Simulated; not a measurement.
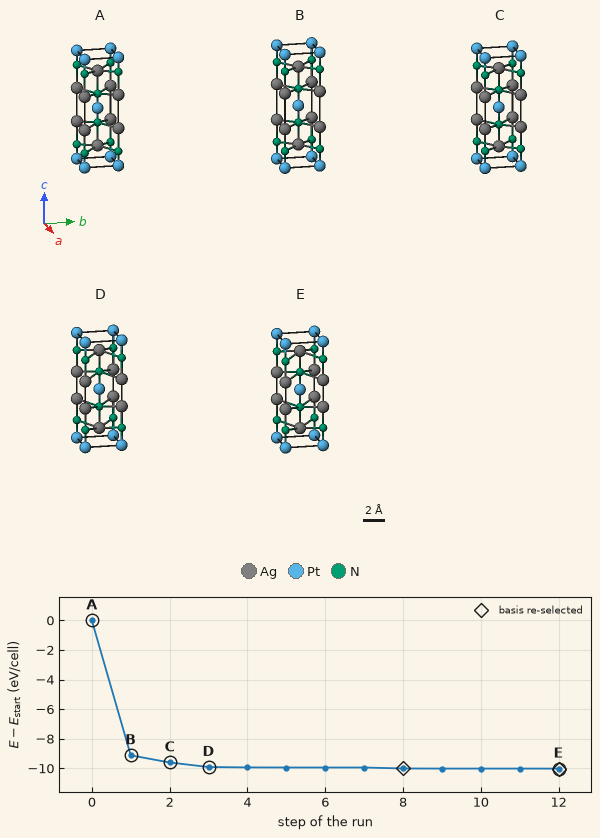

Frames of a relaxation of crystalline Ag2PtN2 (built on the K2NiO2-139 type type), marked on the history of the run. A ball-and-stick model of the conventional cell (2 times the calculation's cell), seen slightly off an axis. Lengths and directions refer to the drawn axes.

The calculation used an electronic-structure code, DFT, PBEsol, plane waves, PAW.

Input file:
```yaml
crystal:
  lattice:
    - [-1.6911788, 1.6911788, 5.49107302]
    - [1.6911788, -1.6911788, 5.49107302]
    - [1.6911788, 1.6911788, -5.49107302]
  atoms:
    - { symbol: Ag, position: [0.6544074, 0.6544074, 0.0] }
    - { symbol: Ag, position: [0.3455926, 0.3455926, 0.0] }
    - { symbol: Pt, position: [0.0, 0.0, 0.0] }
    - { symbol: "N", position: [0.1327108, 0.1327108, 0.0] }
    - { symbol: "N", position: [0.8672892, 0.8672892, 0.0] }
kpoints:
  mp_grid: { grid: [8, 8, 8] }
hamiltonian:
  xc: pbesol
scf:
  occupations: { method: fermi_dirac, width: 0.03 }
relax:
  f_tol: 0.01
  cell: {}
  max_steps: 120
```

Command:
```bash
dft run input.yaml --threads 2 --pin off --max-ram 2211MiB --backend cpu --events-out ev --progress --plain --runs-dir out
```

> What happens along the run?

Over 10 accepted moves (12 points after the start) the energy falls by 10.014 eV per cell of the calculation. The largest force component goes from 36 to 0.0065 eV/Å. The pressure goes from 106.65 to 0.01 GPa. The SCF was repeated twice at an unchanged geometry on a basis and grid sized afresh for the cell, which shifted the energy by 65.3 meV per cell of the calculation at most. The largest moves relative to the cell, 0.38 Å, are those of N4 and N5. N5 goes along −c. By element the largest moves are N 0.38 Å, Ag 0.27 Å. Pt stays in place. Cell: a = b 3.382 → 3.770 Å (+11.5 %), c 10.982 → 10.547 Å (−4.0 %). Volume +19.3 %. Among the contacts that change: Ag1–Ag2 3.391 → 2.723 Å, Pt3–N4 1.457 → 1.784 Å, Ag1–N4 2.404 → 2.699 Å, Ag1–N5 2.338 → 2.128 Å. Among the angles between lasting bonds that change: N4–Ag1–N5 95.7° → 81.0°, Ag1–N4–Pt3 95.7° → 81.0°, Ag1–N4–Ag2 84.3° → 99.0°. The space group stays I4/mmm (No. 139). Energy changes below include the shifts from bases selected anew. From step 0 to 1: N atoms move most (0.18 Å), volume +12.3 %, energy −9.115 eV per cell of the calculation. From step 1 to 2: Ag atoms move most (0.13 Å), volume +1.7 %, energy −0.485 eV per cell of the calculation. From step 2 to 3: Ag atoms move most (0.18 Å), volume −0.8 %, energy −0.306 eV per cell of the calculation. From step 3 to 12: N atoms move most (0.02 Å), volume +5.3 %, energy −0.108 eV per cell of the calculation.

Cost: the PBEsol relaxation behind this (5 atoms in its input) took 41 s of wall time on 2 threads of Arm Neoverse V2, with a peak memory of 0.45 GiB. The host was shared, so the time is rough. The program was a development build.
